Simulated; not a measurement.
# Where the states of glassy 35SiO₂-35B₂O₃-15MgO-15K₂O (mol %) lie

Glassy 35SiO₂-35B₂O₃-15MgO-15K₂O (mol %). The cell has 92 atoms. It was melted and quenched with a classical force field, then relaxed with the functional used here. Calculated with the PBE functional (a plane-wave cutoff of 420 eV and the Γ point alone). The curves show what each element contributes.

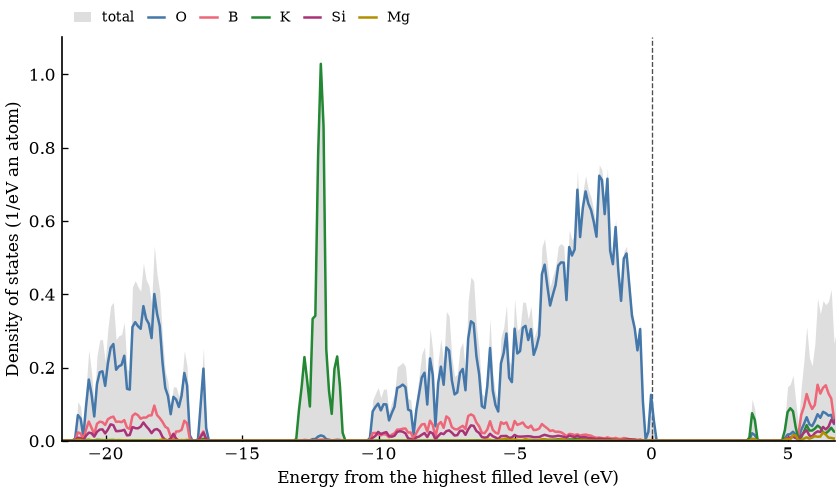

Filled and empty levels are 3.7 eV apart. Only the Γ point was run; other k-points may narrow this a little. The uppermost 1.5 eV of filled states are almost all O p. The coloured curves come from projections on atomic orbitals, which miss part of the empty states. From −13.0 to −11.3 eV lie the K p states, 6 electrons an atom. The lone peak at 3.7 eV is a single level: the Γ point catches only the bottom of that band, and more k-points would fill the empty stretch above it. Gaps from PBE are as a rule too small. Another cell of the same composition would give somewhat different levels, above all at the edges of the gap, where single levels can stand apart from the rest.

The run (SCF and DOS, PBE, K8Mg4Si9B18O53, 92 atoms, k-mesh 1×1×1, cutoff 420 eV) took 16 s on 4 threads of Arm Neoverse V2, shared host.
